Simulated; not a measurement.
# Sb on the N site in AlN: how the atoms around it move

Sb on the N site in AlN, a crystal with space group F4̄3m: charge state +1, in a supercell of 54 atoms whose total spin moment was set to 1 μB. The atoms were relaxed with r²SCAN.

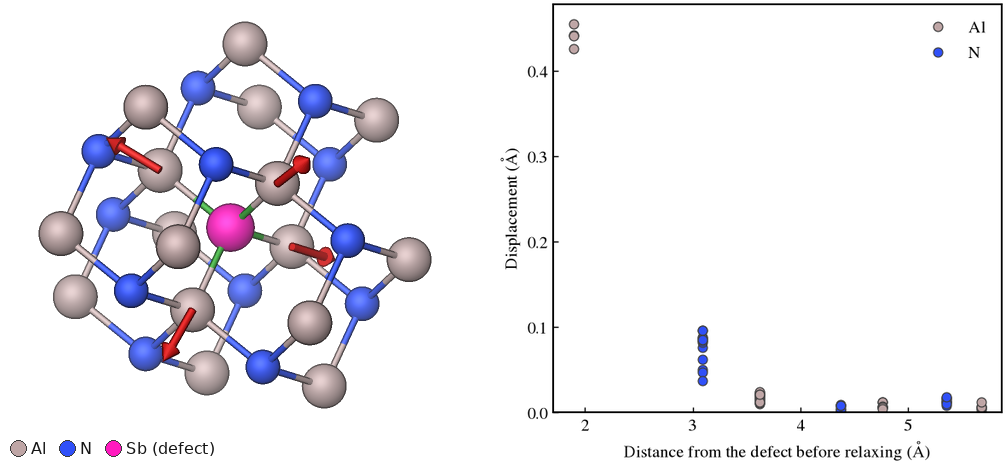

Left: the surroundings of the defect before relaxing, with arrows 3 times as long as the displacements. Right: how far each other atom moves.

The nearest neighbours of the Sb atom are four Al. Their distance from it grows from 1.89 to 2.33 Å on average. They don't all do so alike: afterwards they lie between 2.31 and 2.38 Å away. The largest displacement of another atom is 0.45 Å; beyond 4.6 Å, half the shortest distance between a defect and its periodic image, no atom moves by more than 0.02 Å.

Measured cost: 2.7 min on 4 threads of Arm Neoverse V2, shared host (relaxation of atoms, r2SCAN, spin-polarised, Al27SbN26, 54 atoms, charge +1, k-mesh 1×1×1, cutoff 500 eV).
